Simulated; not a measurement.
Single-point calculation, with input and output: HS (charge −1)

- system: HS, charge −1
- method: revPBE/pcseg-1, RKS, dispersion D3(BJ)-ATM

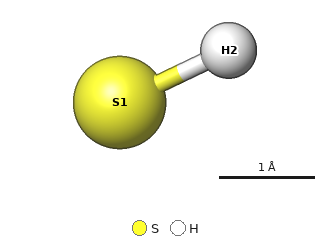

*The structure (ball-and-stick view, seen at an oblique angle; atoms are numbered from 1 in the order of the input).*

Bond lengths as drawn: H–S 1.35 Å.

Input:
```yaml
crystal:
  periodic: [false, false, false]
  atoms:
    - {symbol: S, position_ang: [0.574700, -0.187900, 0.295500]}
    - {symbol: H, position_ang: [-0.574700, 0.187900, -0.295500]}
basis:
  gaussian:
    orbitals: pcseg-1.json
total_charge: -1
hamiltonian:
  xc: {name: revPBE}
  dispersion: d3bjatm
```

Run on 1 thread of Intel Xeon @ 2.50GHz (Skylake/Cascade Lake), 189 GiB of memory available, shared host.

Command:
```bash
dft run input.yaml --threads 1 --pin off --max-ram 2610MiB --events-out events.jsonl --progress --plain --runs-dir runs
```

The program's output:
```
Functional definition: revPBE
  name "revPBE"
  parameter kappa = 1.245
  parameter beta = 0.06672455060314922
  exchange = pbe_x(kappa = kappa, mu = beta*pi^2/3)
  correlation = pbe_c(beta = beta)
219 factors; integrals over basis functions are off by at most 1.8e-3 eV
mean field evaluation 1: about -10849.5038 eV, gradient 1.2e1 eV
mean field evaluation 2: about -10849.1666 eV, gradient 1.5e1 eV
mean field evaluation 4: about -10849.9696 eV, gradient 3.0e-1 eV
mean field evaluation 8: about -10849.9683 eV, gradient 1.5e-3 eV
mean field -10849.96833198 eV, -398.7289818276 hartree, gradient 6.7e-6 eV, S^2 0.000000; 0 other end points of the search recorded, 0 dependent functions left out
reference -10849.96835807 eV, -398.7289827865 hartree; 9, 9 occupied and 14, 14 virtual orbitals, 219 factors
Total energy: -10849.99569832 eV, -398.7299875220 hartree
```

Results in brief:

```tsv
quantity	value
outcome	converged
total energy	−398.729988 hartree
SCF energy	−398.728983 hartree
dispersion energy	−0.001005 hartree
basis functions	23
SCF solution under orbital rotations	stable
peak memory	0.081 GiB
```

Run time: the run behind this (2 atoms in its input) needed 0.42 s (wall time) on one thread of Intel Xeon at 2.5 GHz (Skylake/Cascade Lake). The machine was shared, so the time is rough. The program was a development build.
